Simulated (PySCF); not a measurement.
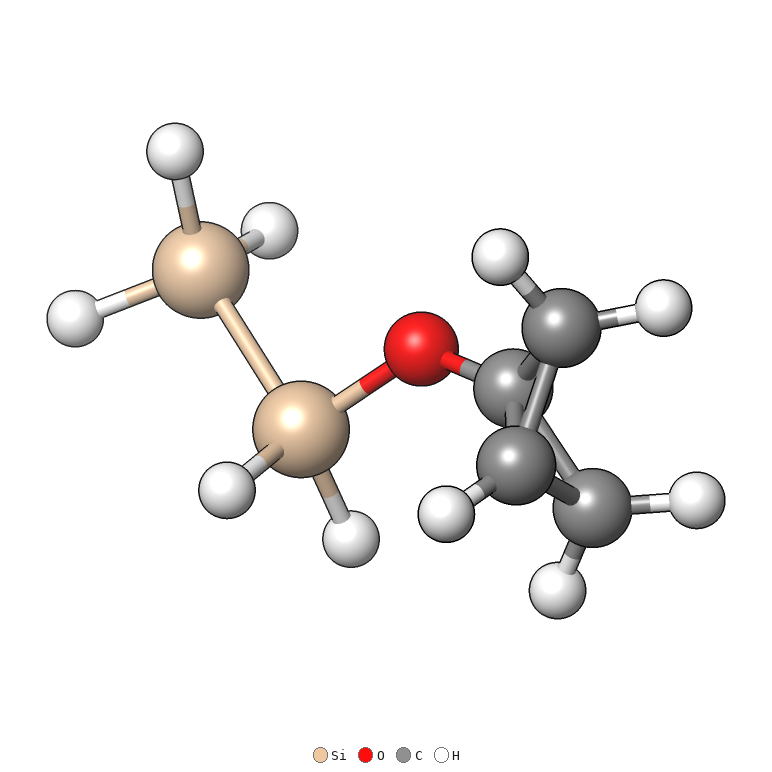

The computed structure is the end point of a GFN2-xTB optimisation. No frequency run is at hand to confirm it as a minimum. Method: PBE0/def2-SVPD, gas phase (PySCF 2.14.0). Excitations: vertical, linear response.

What is the HOMO energy (Kohn–Sham orbital)?

−6.61 eV.

Estimate the brightest of the 8 lowest singlets.

6.82 eV.

What is the mean static polarisability?

102.4 bohr³.

Give the dipole moment at this level.

0.79 D.

The geometry is semi-empirical. Around Si such bond lengths and angles can be off by a tenth of an ångström or more and by several degrees, and values that hang on the shape move with them.

The TDDFT PBE0/def2-SVPD run behind this (17 atoms in its input) took 48 s of wall time on one thread of Arm Neoverse V2, with a peak memory of 0.87 GiB. The host was shared, so the time is rough.
